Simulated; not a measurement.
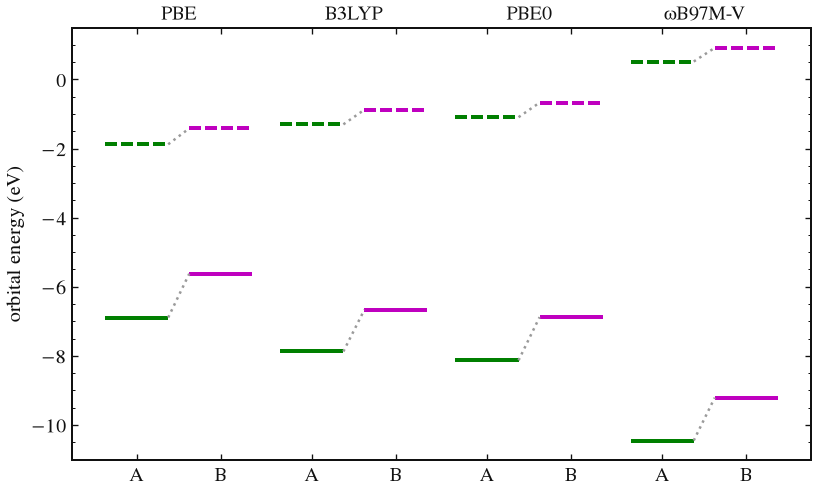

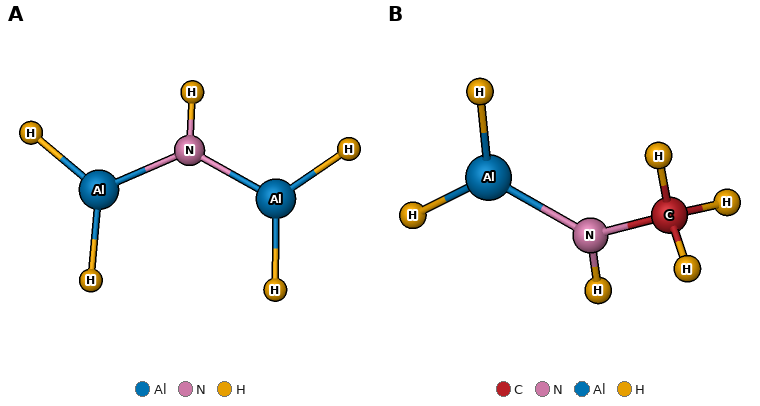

One change: A, Al₂NH₅ (SMILES [AlH2][NH][AlH2]), becomes B, CH₆AlN (SMILES C[NH][AlH2]). AlH₂ on N is replaced by CH₃. HOMO (solid) and LUMO (dashed) computed in def2-TZVPP at PBE0-D4/def2-TZVP geometries, both minima by their frequencies, gas phase. Empty levels above zero depend strongly on the basis.

### What does the change do to HOMO and LUMO?

PBE: the HOMO rises by 1.27 eV, the LUMO rises by 0.46 eV, and the separation goes from 5.02 to 4.21 eV. B3LYP: the HOMO rises by 1.21 eV, the LUMO rises by 0.42 eV, and the separation goes from 6.58 to 5.79 eV. PBE0: the HOMO rises by 1.25 eV, the LUMO rises by 0.42 eV, and the separation goes from 7.04 to 6.21 eV. ωB97M-V: the HOMO rises by 1.24 eV, the LUMO rises by 0.40 eV, and the separation goes from 10.97 to 10.13 eV.

### Do the functionals agree on the effect?

They agree on the direction for both levels; the HOMO shift lies between 1.21 and 1.27 eV and the LUMO shift between 0.40 and 0.46 eV, while the separations themselves differ by up to 6.0 eV between functionals.
